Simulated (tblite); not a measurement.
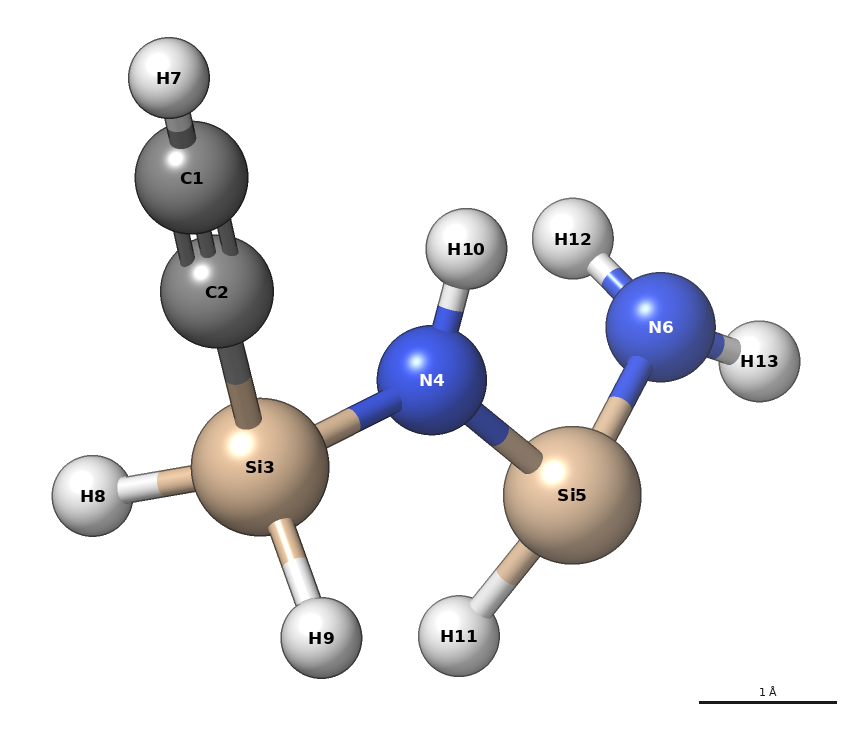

Atoms carry their numbers in the input. The species is neutral and a spin doublet. The geometry was computed by an optimisation with GFN2-xTB. A GFN2-xTB frequency run at this geometry shows a minimum.

Which atoms are bonded, and how long are the bonds?

```tsv
bond	length (Å)	order
C1–C2	1.202	triple
C1–H7	1.053	single
C2–Si3	1.851	single
Si3–N4	1.727	single
Si3–H8	1.472	single
Si3–H9	1.467	single
N4–Si5	1.734	single
N4–H10	1.008	single
Si5–N6	1.726	single
Si5–H11	1.468	single
N6–H12	1.013	single
N6–H13	1.006	single
```

The GFN2-xTB harmonic vibrations run behind this (13 atoms in its input) took 0.27 s of wall time on one thread of AMD EPYC 9R45, with a peak memory of 0.18 GiB. The host was shared with other jobs.
